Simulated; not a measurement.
# CeO2/CaF2: short-period superlattices, part 6 of 6

Aim: gap, minibands and decay constants of CeO2/CaF2 superlattices of several periods. The crystals are CeO2 fluorite(111) and CaF2 fluorite(111), on a common net of side 3.878 Å (+0.4 % and -0.5 % against typed lattice constants near PBE's). Layer spacings come from each crystal relaxed along the normal on that net, and the joins take bond lengths estimated from both crystals. The stacks are then relaxed. The first steps treat the bulk crystals alone.

PBE DFT, plane waves, PAW files (the session's first sound run).

So far. Step 13 (Band edges of the superlattice, atomic layers of each …): For the gap on the k-mesh, step 7 gave 2.09 eV; this run, with 24 atoms and atomic layers of each crystal 12×12, gives 1.94 eV. Step 14 (Minibands and complex bands along the stacking, atomic …): At +0.95 eV, the grid energy nearest the filling level (the middle of the gap on the SCF mesh), the slowest state at the listed wavevectors decays with κ = 0.531 Å⁻¹, its amplitude falling by e over 1.9 Å.

### 15. A repeat with changed settings: scf.algorithm = "density_mixing"

This step: PBE DFT, plane waves, PAW files; complex bands by layer matching along the plane's normal; changed: scf.algorithm = "density_mixing".

This run repeats an earlier one, its twin (the minibands run), with one setting changed (scf.algorithm; files written aside). It is meant to test whether the numerical route changes the result or only the time.

Input file input.yaml:

```yaml
crystal:
  lattice:
    - [3.878, 0.0, 0.0]
    - [-1.939, 3.3584465159, 0.0]
    - [-1.939, 1.119482172, 25.3561839147]
  atoms:
    - { symbol: O, position: [0.0004468715, -0.0004468715, 0.0013412215] }
    - { symbol: Ce, position: [0.3439523896, 0.6560476104, 0.0318574764] }
    - { symbol: O, position: [0.6875720632, 0.3124279368, 0.0627164997] }
    - { symbol: O, position: [0.374690304, 0.625309696, 0.1240711058] }
    - { symbol: Ce, position: [0.7183446102, 0.2816553898, 0.1550339413] }
    - { symbol: O, position: [0.0619460357, -0.0619460357, 0.1858381109] }
    - { symbol: O, position: [0.749232365, 0.250767635, 0.2476970912] }
    - { symbol: Ce, position: [0.0928337905, -0.0928337905, 0.2785012608] }
    - { symbol: O, position: [0.4364880967, 0.5635119033, 0.3094640963] }
    - { symbol: O, position: [0.1236063375, -0.1236063375, 0.3708187024] }
    - { symbol: Ce, position: [0.4672260111, 0.5327739889, 0.4016777257] }
    - { symbol: O, position: [0.8107315291, 0.1892684709, 0.4321939806] }
    - { symbol: F, position: [0.4996525283, 0.5003474717, 0.4989574924] }
    - { symbol: Ca, position: [0.8428940815, 0.1571059185, 0.5286821959] }
    - { symbol: F, position: [0.1866569862, -0.1866569862, 0.5599709751] }
    - { symbol: F, position: [0.8742994325, 0.1257005675, 0.6228981592] }
    - { symbol: Ca, position: [0.2180484268, -0.2180484268, 0.6541452405] }
    - { symbol: F, position: [0.5618161559, 0.4381838441, 0.6854485222] }
    - { symbol: F, position: [0.2493622448, -0.2493622448, 0.7480866799] }
    - { symbol: Ca, position: [0.5931299739, 0.4068700261, 0.7793899616] }
    - { symbol: F, position: [0.9368789682, 0.0631210318, 0.8106370429] }
    - { symbol: F, position: [0.6245214145, 0.3754785855, 0.873564227] }
    - { symbol: Ca, position: [0.9682843192, 0.0317156808, 0.9048530062] }
    - { symbol: F, position: [0.3115258724, -0.3115258724, 0.9345777097] }
kpoints:
  mp_grid: { grid: [8, 8, 2] }
scf:
  occupations: { method: fixed }
  max_iter: 120
  algorithm: density_mixing
hamiltonian:
  xc: pbe
output:
  eigenvalues: true
  transmission:
    leads: [[0, 0]]
    kpoints: [[0.0, 0.0], [-0.5, 0.0]]
    e_range: [-1.5, 3.44]
    de: 0.07
```

Run with:

```
$ dft run input.yaml --threads 4 --pin off --max-ram 10240MiB --backend cpu --events-out ev --progress --plain --runs-dir out
```

Numbers of over 12 decimals in the logs are rounded to 6 here.

What it wrote:

```text
[...]
Crystal: 24 atoms, lattice volume = 330.240 Å³
Basis set: ecut = 420 eV, 6535 PW (Γ)
Bands: 120, of which v1, the nominal top of the filled ones, is band 96 counted from 1 (95 counted from 0)
Symmetry: 4 space group operations
k-points: 42 of 128
[...]
SCF iter   1: F=—  HF=-44622.182161 eV  |F-HF|=—  |Δ(HF+E_count)|=         —  Δρ=4.08e-3  dr2=1.39e-1  ethr=1.77e-3  ⟨swp⟩=4.3  Hψ=15793  notcnv=0  defer=489
[...]
SCF iter  13: F=-44622.162713 eV  HF=-44622.162713 eV  |F-HF|=9.31e-10  |Δ(HF+E_count)|=   2.91e-8  Δρ=2.26e-6  dr2=2.25e-8  ethr=5.21e-11  ⟨swp⟩=8.0  Hψ=21557  notcnv=0
SCF 1 converged in 13 iterations: F = -44622.162713 eV  dr2 = 2.25e-8
[...]
transmission: 40 of 80 steps passed
transmission: 80 of 80 steps passed
SCF converged after 13 iterations
Free energy (F): -44622.162713 eV
[...]
Internal energy: -44622.162713 eV  (E = F + TS)
E sigma→0 (E₀):  -44622.162713 eV
Fermi energy:    7.736981 eV
[...]
--- Band table (eV; the first three rows and the last of 42) ---
  k-point 0: bands = [... 92 lower, 7.3032, 7.3032, 7.3132, 7.3132, 9.7148, 9.8072, 9.8072, 9.8149, ... 20 higher]
  k-point 1: bands = [... 92 lower, 7.3032, 7.3032, 7.3133, 7.3133, 9.7149, 9.8072, 9.8072, 9.8149, ... 20 higher]
  k-point 2: bands = [... 92 lower, 7.3509, 7.3924, 7.4888, 7.5499, 9.7218, 9.7973, 9.8091, 9.8188, ... 20 higher]
  k-point 41: bands = [... 92 lower, 7.2708, 7.2974, 7.4543, 7.4833, 9.6748, 9.7148, 9.7157, 9.7614, ... 20 higher]
--- Transmission ---
  basis      : 121 plane waves across, 40 finite elements along
  points     : 2, as listed
[...]
channels       : 0.000000e0 a spin
[...]
slowest decay  : 0.5312 /Å at (0.0000, 0.0000)
```

Elapsed: 40 s, on 4 threads of Intel Xeon Platinum 8488C (Sapphire Rapids), shared host; peak memory 1.8 GiB.

Lower lead, k parallel (0, 0); values up to 0.7107 1/Å, a degenerate pair printed once or twice; energies at which all values exceed this have no row. Table of Im kz of the slowest decaying states by energy, zero at the highest filled level on the SCF mesh:

```csv
energy (eV),decay 1 (Å⁻¹),decay 2 (Å⁻¹),decay 3 (Å⁻¹),decay 4 (Å⁻¹)
-1.500,0.169,0.581,0.610,-
-1.010,0.110,0.461,0.543,0.608
-0.520,0.339,0.492,0.594,-
-0.030,0.462,0.631,-,-
0.530,0.516,0.654,-,-
1.020,0.531,0.668,-,-
1.510,0.497,0.696,-,-
2.000,0.276,0.697,-,-
2.490,0.349,0.421,0.703,0.703
2.980,0.378,0.571,0.641,-
```

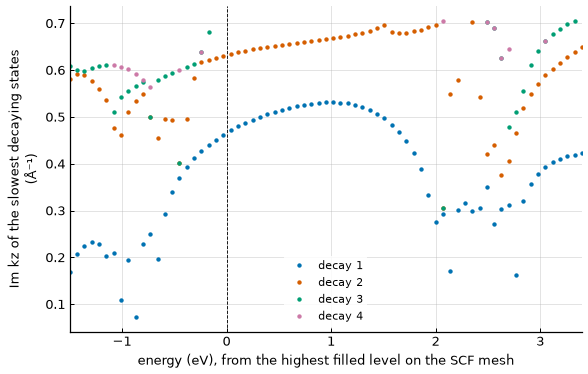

Im kz of the slowest decaying states against energy.

Lower lead, k parallel (-0.5, 0); values up to 0.7107 1/Å, a degenerate pair printed once or twice; energies at which all values exceed this have no row. Table of Im kz of the slowest decaying states by energy, zero at the highest filled level on the SCF mesh:

```csv
energy (eV),decay 1 (Å⁻¹),decay 2 (Å⁻¹),decay 3 (Å⁻¹),decay 4 (Å⁻¹)
-1.500,0.264,0.309,0.390,0.628
-1.010,0.187,0.369,0.526,0.533
-0.520,0.299,0.409,0.646,0.686
-0.030,0.546,0.655,-,-
0.530,0.647,0.709,-,-
1.020,0.677,-,-,-
1.440,0.708,-,-,-
2.000,0.422,0.594,0.594,0.702
2.490,0.418,0.495,0.661,0.709
2.980,0.480,0.544,0.588,-
```

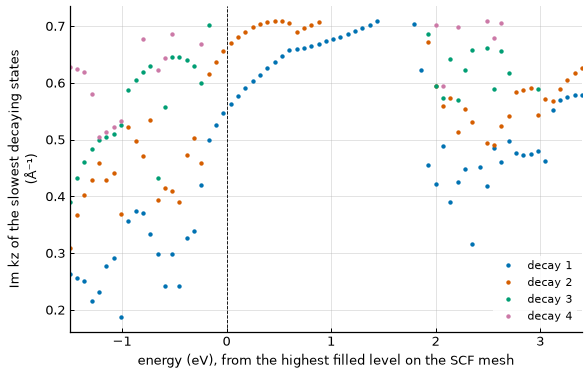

Im kz of the slowest decaying states against energy.

The energy agrees with the twin's within 2e-6 eV and the result to the printed digits, after as many cycles: the change makes no difference here.

### 16. Results

```json
{
  "gap, 3+9 layers": "2.07 eV",
  "gap, 3+12 layers": "2.07 eV",
  "gap, 12+12 layers": "1.94 eV",
  "least decay at +1.02 eV, listed points, 3+9 layers": "0.59 Å⁻¹",
  "least decay at +1.02 eV, listed points, 3+12 layers": "0.599 Å⁻¹",
  "least decay at +0.95 eV, listed points, 12+12 layers": "0.531 Å⁻¹"
}
```

What this shows: The gap is smallest for 12+12 layers and largest for 3+9, a spread of 0.14 eV (1.94 to 2.07 eV). Both layers differ between these two. Thickening the second crystal alone, from 9 to 12 planes, takes the gap from 2.07 to 2.07 eV. A semilocal functional narrows gaps.

[Logs are printed without paths, hosts, clocks, repeated set-up lines and the standing remarks that a program may print on its own settings, such as how far it seeks lower states.]

[Hosts, paths, dates, database ids (printed as entryN), source tags and the programs' standing remarks are cut or masked in the printed files.]
